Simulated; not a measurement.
Single-point calculation, with input and output: InAs

System: InAs (2 atoms in the cell).
Method: DFT, LDA, all-electron PAW with datasets made for the crystal, scalar-relativistic, no spin polarisation.

Its volume is 0.72 times that of the source entry. It belongs to a series of runs on one base structure; here: volume scaled by 0.72, crystal datasets.

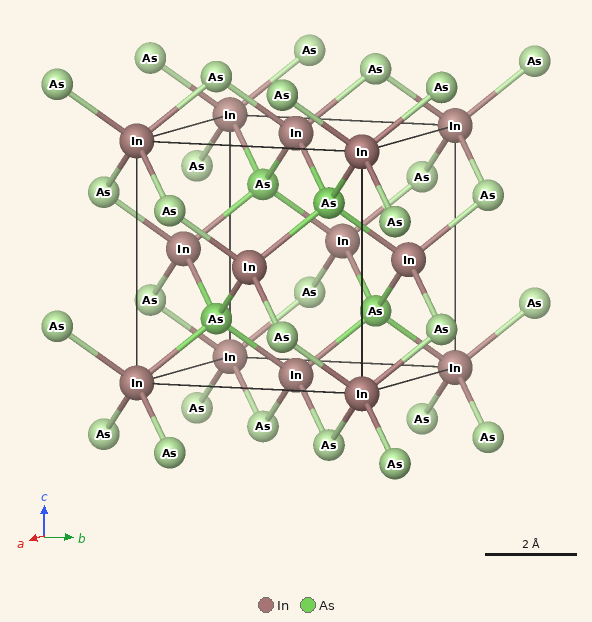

The structure (ball-and-stick view of the cell 4 times as large as that of the calculation, set on its symmetry axes, seen slightly off an axis; neighbours outside the cell are drawn fainter). An atom can appear more than once, as a periodic image. Near neighbours in the periodic cell (some may lie outside the picture): In has 4 As at 2.34 Å; As has 4 In at 2.34 Å.

Summary:

- outcome: converged
- space group (tolerance 0.01 Å): F-43m (216)
- electrons in bands (core shells apart): 18
- free energy: −221345.9577 eV
- Fermi energy: 15.979 eV
- pressure: 42.32 GPa
- largest force (length of the vector): under 0.001 eV/Å
- hardware: 1 thread of Arm Neoverse V1, 112 GiB of memory available, shared host
- wall time: 14 s
- peak memory: 0.54 GiB

The cell is under a pressure of 42 GPa at this level, so it is not at its equilibrium volume.

Input:
```yaml
crystal:
  lattice:
    - [0.0, 2.7008903408, 2.7008903408]
    - [2.7008903408, 0.0, 2.7008903408]
    - [2.7008903408, 2.7008903408, 0.0]
  atoms:
    - { symbol: In, position: [0.0, 0.0, 0.0] }
    - { symbol: As, position: [0.25, 0.25, 0.25] }
kpoints:
  mp_grid: { grid: [11, 11, 11] }
scf:
  occupations: { method: fermi_dirac, width: 0.08 }
hamiltonian:
  xc: lda
  pseudopotentials: { kind: all_electron, datasets: crystal }
output:
  forces: true
  stress: true
  eigenvalues: true
```

Launch command:
```bash
dft run input.yaml --threads 1 --pin off --max-ram 2048MiB --backend cpu --events-out ev --progress --plain --runs-dir out
```

The program's output:
```
hamiltonian.pseudopotentials.datasets: crystal makes datasets for this crystal and solves the spheres of its atoms anew in each pass: cutoff 280.0 eV, the density's 1680.0 eV; recipe b75ea8c86759.33, for an error of 0.50 meV an atom under PBE, 1.0 meV for the cell; an energy difference from a run of another recipe may be off by several times the error for the cell, under r2SCAN by more, where some 0.1 meV an atom stays at smaller errors; As in spheres of 1.037 Å, 5 of its electrons in bands, 18 on its site; In in spheres of 1.296 Å, 13 of its electrons in bands, 8 on its site; only band paths and densities of states list, in semicore columns, the levels of the semicore shells that are solved separately: 3s of As, 3p of As, 3d of As, 4s of In, 4p of In
Engine: dft, aarch64-unknown-linux-gnu
Pseudopotentials: kind: all_electron
Pseudopotential: In, paw, valence charge 21, recommended cutoff 280 eV (normal), crystal/all_electron/lda/scalar/gaussian/In, Koelling and Harmon's equation, gaussian nucleus
Pseudopotential: As, paw, valence charge 23, recommended cutoff 280 eV (normal), crystal/all_electron/lda/scalar/gaussian/As, Koelling and Harmon's equation, gaussian nucleus
Functional definition: SPW92
  exchange = slater_x
  correlation = pw_c
Crystal: 2 atoms, lattice volume = 39.405 Å³
Basis set: ecut = 280 eV, 411 PW (Γ)
Bands: 13, of which v1, the nominal top of the filled ones, is band 9 counted from 1 (8 counted from 0)
Symmetry: 24 space group operations
Space group: F-43m (ITA 216), of the structure as read, at distance tolerance 3.4e-5 Å
k-points: 56 of 1331 (time reversal used)
Non-local potential: In, projectors of the file, l = 0: 1, l = 1: 1, l = 2: 2
Non-local potential: As, projectors of the file, l = 0: 1, l = 1: 1
PAW form: soft (Blöchl's): semilocal exchange-correlation on the pseudo side does not see the compensation charge
PAW one-centre angular grid: In, 590 points (default); XC on its mesh's 1849 points in the sphere
PAW one-centre angular grid: As, 110 points (default); XC on its mesh's 1815 points in the sphere
Initial density: superposition of atomic densities (neutral atoms: chi_scale 0, normalization atom)
Initial wavefunctions: pseudopotential atomic-orbital guess
Functional: x = slater, c = lda
iter 1 solved again at ethr=7.95e-3 eV; its pass at ethr=1.00e-1 eV (dr2=1.43e0 eV) is discarded
SCF iter   1: F=—  HF=-221346.555405 eV  |F-HF|=—  |Δ(HF+E_count)|=         —  Δρ=5.21e-2  dr2=1.34e0  ethr=7.95e-3  ⟨swp⟩=3.2  Hψ=4142  notcnv=0
preconditioner: auto → none  [insulator: Δε(μ)=1.439 eV  Ē_g=15.963 eV  σ=0.080 eV  W_gap=1.00  n_scr=14 (ndim 8)  ℏωp=25.1 eV  f_vac=0.000  D(μ)=0.00/eV (n_scr^D=0)  ε∞_Penn≈3.5]
iter 2 solved again at ethr=3.96e-4 eV; its pass at ethr=7.44e-3 eV (dr2=7.12e-2 eV) is discarded
SCF iter   2: F=—  HF=-221346.013386 eV  |F-HF|=—  |Δ(HF+E_count)|=   5.42e-1  Δρ=1.62e-2  dr2=7.21e-2  ethr=3.96e-4  ⟨swp⟩=2.0  Hψ=3198  notcnv=0  defer=1
SCF iter   3: F=—  HF=-221345.964297 eV  |F-HF|=—  |Δ(HF+E_count)|=   4.91e-2  Δρ=5.18e-3  dr2=1.27e-2  ethr=3.96e-4  ⟨swp⟩=3.0  Hψ=1658  notcnv=0
SCF iter   4: F=—  HF=-221345.956036 eV  |F-HF|=—  |Δ(HF+E_count)|=   8.26e-3  Δρ=1.24e-3  dr2=4.20e-4  ethr=7.06e-5  ⟨swp⟩=3.0  Hψ=2287  notcnv=0  defer=1
SCF iter   5: F=—  HF=-221345.957734 eV  |F-HF|=—  |Δ(HF+E_count)|=   1.70e-3  Δρ=3.97e-4  dr2=3.10e-5  ethr=2.34e-6  ⟨swp⟩=3.0  Hψ=1953  notcnv=0  defer=1
SCF iter   6: F=—  HF=-221345.957717 eV  |F-HF|=—  |Δ(HF+E_count)|=   1.65e-5  Δρ=1.69e-4  dr2=4.93e-6  ethr=1.72e-7  ⟨swp⟩=2.2  Hψ=1249  notcnv=0  defer=1
SCF iter   7: F=—  HF=-221345.957716 eV  |F-HF|=—  |Δ(HF+E_count)|=   1.62e-6  Δρ=2.72e-5  dr2=2.85e-7  ethr=2.74e-8  ⟨swp⟩=3.0  Hψ=1309  notcnv=0  defer=1
SCF iter   8: F=-221345.957715 eV  HF=-221345.957715 eV  |F-HF|=2.68e-9  |Δ(HF+E_count)|=   3.21e-7  Δρ=2.99e-6  dr2=1.97e-9  ethr=1.58e-9  ⟨swp⟩=3.0  Hψ=1747  notcnv=0  defer=1
SCF 1 converged in 8 iterations: F = -221345.957711 eV  dr2 = 1.97e-9
  Residual-converged pass: ⟨swp⟩=3.0  Hψ=1417  notcnv=0  max |occ|·‖R‖ = 5.2e-6 eV (tolerance 5.3e-6 eV)  dr2=2.07e-9  dr2_onsite=7.60e-9  max |Δocc| = 3.0e-9
  greatest PAW one-centre occupation: 0.969 electrons in one spin orbital (limit 2), on the In atom at site 0 (counted from 0), in its partial waves of l = 2
```

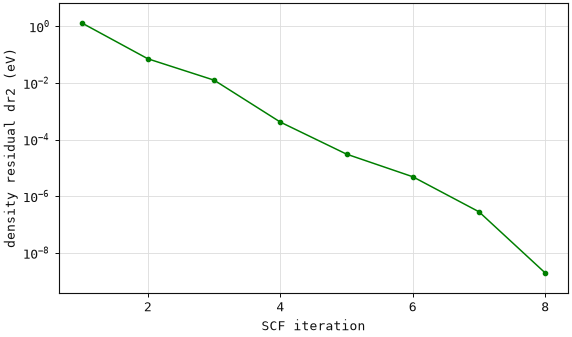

Convergence of the self-consistent field: density residual dr2 against the SCF iteration. The residual falls at every step.

```
SCF converged after 8 iterations
Free energy (F): -221345.957711 eV
Harris-Foulkes:  -221345.957711 eV  (|F-HF|=2.68e-9)
Internal energy: -221345.957617 eV  (E = F + TS)
E sigma→0 (E₀):  -221345.957664 eV
Entropy (-TS):   -0.000094 eV (-0.047 meV/atom)
Past the cutoff: the bands carry plane waves up to 1.75 times it, of which those up to 1.5 times it add -0.000317 eV an atom, each by itself; the spheres take 0.000565 eV an atom off the energy for waves past 1.75 times it
By the cutoff:   a pressure is off by up to 0.010 GPa (1.2 times the spheres' own share and the shells' term, over an atom's volume, and 0.004 GPa: a bound that held against runs at twice the plane waves)
Past the cutoffs: a stress includes 0.0023 GPa for waves and charges beyond them, in addition to the slope of what the spheres take
In the spheres:  the bands' charges fall short by 3.0e-7 e at most (sound up to 1e-3), those of shells solved beside the bands by 3.5e-7 e (sound up to 5e-4)
Fermi energy:    15.978559 eV
--- Per-component energies (eV) ---
  E_band       = 76.644657
  E_kinetic    = 204.486378
  E_local      = -9430.564027  (includes V_loc(G=0)·N_el)
  E_nonlocal   = 352.813877
  E_hartree    = 4516.314008
  E_xc         = -148.980751
  E_vxc        = -167.198570  (∫ρ·V_xc dr)
  E_paw        = -228012.375673  (= ΣΔE_a)
  E_vpaw       = -18048.049180  (= ΣTr[D̂ρ^β])
  E_ewald      = -6960.181901
  E_smearing   = -0.000094  (= −TS)
  E_closure    = 18132.530471  (closes the sum)
  Σ components = -221345.957711   (vs F -221345.957711, Δ=0.00e0)
  The terms above E_closure are by the made datasets' own strengths, without shells solved beside the bands.
--- Forces (eV/Å), atoms counted from 1 ---
  atom   1  In     0.00000000     0.00000000     0.00000000
  atom   2  As    -0.00000000     0.00000000     0.00000000
  max |Σ_I F_I| component: 1.11e-16 eV/Å
--- Stress (GPa, compression-positive) ---
       42.319527       0.000000       0.000000
       -0.000000      42.319527       0.000000
       -0.000000       0.000000      42.319527
  P = ⅓ Tr σ = 42.3195 GPa (423.195 kbar)
  It holds what live shells' own plane waves past their cutoff add
--- Band table (eV; the first three rows and the last of 56) ---
  k-point 0: bands = ["-0.0100", "-0.0100", "-0.0100", "0.3414", "0.3414", "0.8463", "15.6220", "15.6220", "15.6220", "16.8223", "19.4355"]
  k-point 1: bands = ["-0.0768", "-0.0002", "-0.0002", "0.3405", "0.3405", "1.0268", "14.3069", "15.4230", "15.4230", "17.4943", "19.6901"]
  k-point 2: bands = ["-0.2003", "0.0242", "0.0242", "0.3398", "0.3398", "1.4896", "12.3770", "14.9850", "14.9850", "17.6334", "20.1873"]
  k-point 55: bands = ["-0.4866", "0.1456", "0.1898", "0.2941", "0.3547", "4.8116", "8.1224", "10.5239", "11.3583", "19.3439", "20.8818"]
```
